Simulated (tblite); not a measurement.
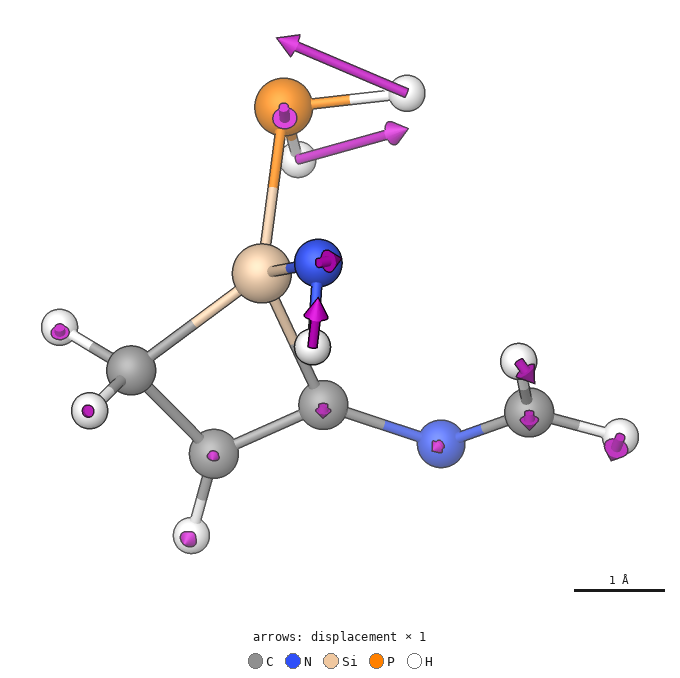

A relaxation of C4H8N2PSi (multiplicity 2). The starting structure is drawn; purple arrows show the displacements, at their true length. The two geometries are superimposed by the best rigid fit.

A ball-and-stick model, seen face on.

Method: GFN2-xTB geometry optimisation, gas phase in tblite 0.8.0. 

### Which element moves most?

Hydrogen: up to 1.61 Å, against 0.51 Å for phosphorus.

### What did the optimiser do to the structure, and how much energy did it gain?

Over 166 geometry steps the energy falls by 1.193 eV. The atom that moves furthest after the best rigid fit is an H atom (1.61 Å). Largest moves by element: H 1.61 Å, P 0.51 Å, N 0.36 Å, C 0.24 Å, Si 0.04 Å. Near-neighbour distances that change, for instance: C–Si 1.876 → 2.045 Å, C–N 1.466 → 1.303 Å, N–Si 1.739 → 1.640 Å, C–Si 1.851 → 1.935 Å. Among the angles between lasting bonds that change: C–N–C 113.7° → 130.0°, Si–N–H 107.4° → 123.4°, C–Si–N 120.1° → 131.4°. Among other motions, torsion angles change about P–Si by about 90°, N–Si by about 40°. The run took 1.3 s on 1 thread of Arm Neoverse V2 (shared host).
